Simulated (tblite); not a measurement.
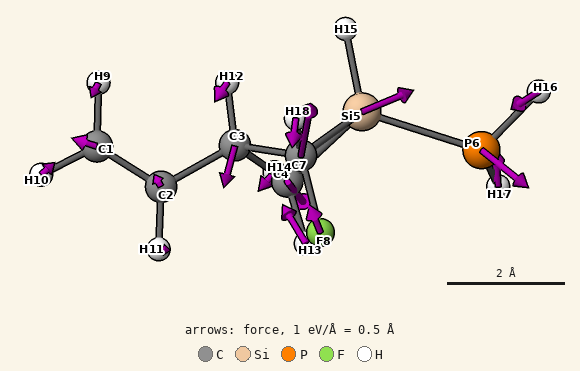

Starting geometry of C₅H₁₀FPSi with the computed forces as purple arrows. Style: ball-and-stick. Shown at a tilt.

Level of theory: GFN2-xTB geometry optimisation, gas phase in tblite 0.8.0. 

### What follows when this structure is relaxed?

It isn't relaxed: the largest force vector, on C atoms, is 3.29 eV/Å. The final displacements have little in common with the starting forces (cosine between the two patterns 0.22). H16 moves most after the best rigid fit: 1.81 Å. By element the largest moves are H 1.81 Å, P 1.05 Å, F 1.00 Å, C 0.68 Å, Si 0.35 Å. Near-neighbour distances that change, for instance: C4–C7 2.061 → 2.366 Å, Si5–P6 2.159 → 2.235 Å, P6–H16 1.456 → 1.387 Å, P6–H17 1.449 → 1.387 Å. Bond angles that change, for instance: Si5–P6–H16 114.6° → 94.6°, H16–P6–H17 112.7° → 92.8°, Si5–P6–H17 112.1° → 94.6°. Among other motions, torsion angles change about C3–C4 by about 35°, C3–C7 by about 30°, C4–Si5 by about 30°. Over 160 geometry steps the energy falls by 2.117 eV.

Run time: the GFN2-xTB geometry optimisation behind this (18 atoms in its input) took 1.4 s on one thread of Arm Neoverse V1, with a peak memory of 0.18 GiB. The host was shared with other jobs, which can slow a run.
